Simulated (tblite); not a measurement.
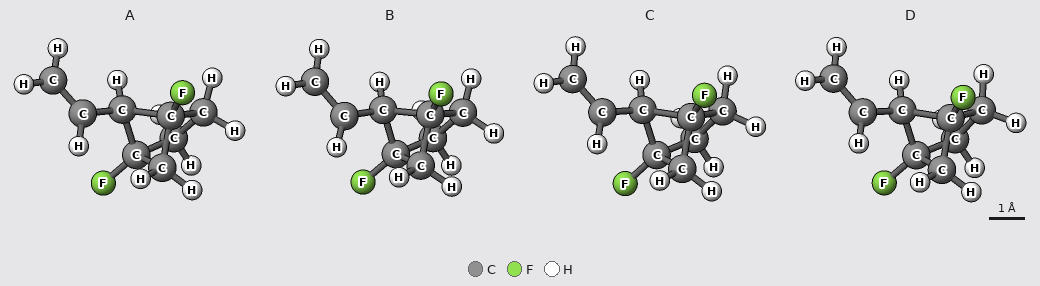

4 geometries from one relaxation of C$_{8}$H$_{10}$F$_{2}$, in shuffled order. Style: ball-and-stick. Shown at a tilt.

These are results of GFN2-xTB geometry optimisation, gas phase in tblite, not measurements. 

Q: Order the frames from highest to lowest energy.

A: B, A, C, D. They are steps 0, 6, 17, 52, at +60.8 kJ/mol, +10.2 kJ/mol, +2.36 kJ/mol relative to the last. The atom that moves furthest after the best rigid fit is an H atom (0.32 Å). Largest moves by element: H 0.32 Å, F 0.16 Å, C 0.14 Å. Near-neighbour distances that change, for instance: C–C 1.506 → 1.549 Å, C–F 1.326 → 1.360 Å, C–H 1.121 → 1.089 Å, C–C 1.459 → 1.486 Å. Bond angles that change, for instance: C–C–H 104.0° → 113.1°, C–C–H 125.0° → 117.2°, C–C–C 111.4° → 117.6°. The energy falls by 60.8 kJ/mol in 52 geometry steps.

The GFN2-xTB geometry optimisation behind this (20 atoms in its input) took 0.31 s (wall time) on one thread of Arm Neoverse V2, with a peak memory of 0.18 GiB. The host was shared with other jobs.
